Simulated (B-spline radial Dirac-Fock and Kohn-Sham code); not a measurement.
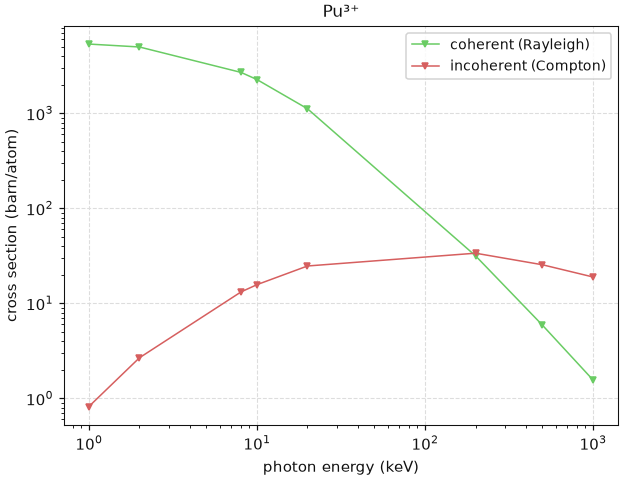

Coherent and incoherent photon scattering cross sections against photon energy, computed at the marked points and joined by straight lines. It refers to plutonium in charge state +3 (Pu³⁺) ([Rn] 5f5). The calculation used Thomson × f² and Klein–Nishina × S on Dirac–Fock densities, without anomalous dispersion (a B-spline radial code).

Coherent scattering falls from 5370 b at 1.00 keV to 1.57 b at 1.00 MeV. Incoherent scattering is largest at 200 keV among the points computed (33.8 b), and it overtakes the coherent part between 20.0 keV and 200 keV.
